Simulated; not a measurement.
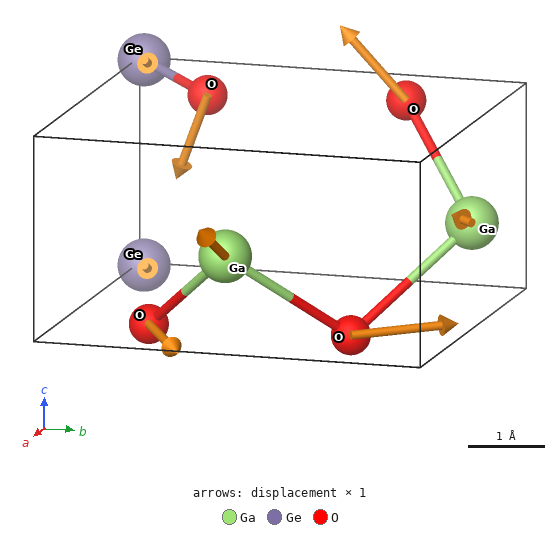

A relaxation of a crystal of Ga₂GeO₄ (built on the K2PdCl4-123 type type). The starting structure is drawn; orange arrows show the displacements (the part carried along by the change of the cell is left out), at their true length.

The picture is a ball-and-stick view of the cell of the calculation, seen slightly off an axis.

Case: shaken.

All numbers below come from an electronic-structure code, DFT, PBEsol, plane waves, PAW.

Input file:
```yaml
crystal:
  lattice:
    - [5.3111030949, -0.0184249478, -0.0017323711]
    - [-0.0184249478, 5.2957860383, -0.0322746976]
    - [-0.0009159985, -0.0170653816, 2.7772249665]
  atoms:
    - { symbol: Ga, position: [0.4793132331, -0.0089637103, 0.5021570485] }
    - { symbol: Ga, position: [-0.0153989004, 0.4914401459, 0.4718129367] }
    - { symbol: Ge, position: [0.0141626256, 0.0148965, -0.0062928676] }
    - { symbol: O, position: [0.2380772721, 0.7546439888, -0.0241962885] }
    - { symbol: O, position: [0.2402114577, 0.2412131817, -0.0619931309] }
    - { symbol: O, position: [0.7377378192, 0.7488657479, 0.0248520145] }
    - { symbol: O, position: [0.7652385316, 0.2336705471, 0.025116413] }
kpoints:
  mp_grid: { grid: [4, 4, 6] }
hamiltonian:
  xc: pbesol
scf:
  occupations: { method: fermi_dirac, width: 0.05 }
relax:
  f_tol: 0.01
  cell: {}
  max_steps: 120
```

Command:
```bash
dft run input.yaml --threads 4 --pin off --max-ram 4608MiB --backend cpu --events-out ev --progress --plain --runs-dir out
```

Which element moves most?

Answer. Oxygen: up to 1.51 Å, against 0.85 Å for gallium.

What happened in the run?

Answer. The energy falls by 794 meV per atom in 47 accepted moves (56 points after the start). Largest force component: 4.6 eV/Å at the start, 0.0079 eV/Å at the end. Pressure: 6.16 GPa at the start and −0.01 GPa at the end. The line search rejected the trial steps at points 18, 28, 34, 46 of the run, counted from 0. At 5 points the geometry stayed and the basis and grid were re-selected for the new cell (energy shift of 46.3 meV per atom at most each time). The atom that moves furthest relative to the cell is O6 (1.51 Å along [−2 3 1]). Largest moves by element: O 1.51 Å, Ga 0.85 Å, Ge 0.43 Å. The drawn cell changes as follows: a 5.311 → 6.117 Å (+15.2 %), b 5.296 → 5.532 Å (+4.5 %), c 2.777 → 3.011 Å (+8.4 %), α 90.7° → 105.1°, β 90.0° → 100.5°, γ 90.4° → 91.2°; the volume changes by +23.5 %. Near-neighbour distances that change, for instance: Ga2–O6 2.277 → 4.590 Å, Ga1–O7 2.394 → 4.349 Å, Ga2–O6 (another image) 2.432 → 4.328 Å, Ge3–O4 1.827 → 3.248 Å. New near contacts form, among them: Ge3–O5 (3.11 → 1.99 Å). Near contacts open, among them: Ga1–O4 (2.23 → 3.53 Å), Ga2–O6 (2.28 → 4.59 Å), Ge3–O4 (1.83 → 3.25 Å). Among the angles between lasting bonds that change: O5–Ga1–O6 176.8° → 111.6°, Ga1–O6–Ge3 94.2° → 147.2°, Ga1–O4–Ga2 176.3° → 125.4°. The space group stays P1 (No. 1). The run took 4.2 min on 4 threads of Arm Neoverse V2, on a shared host, peak memory 0.5 GiB.
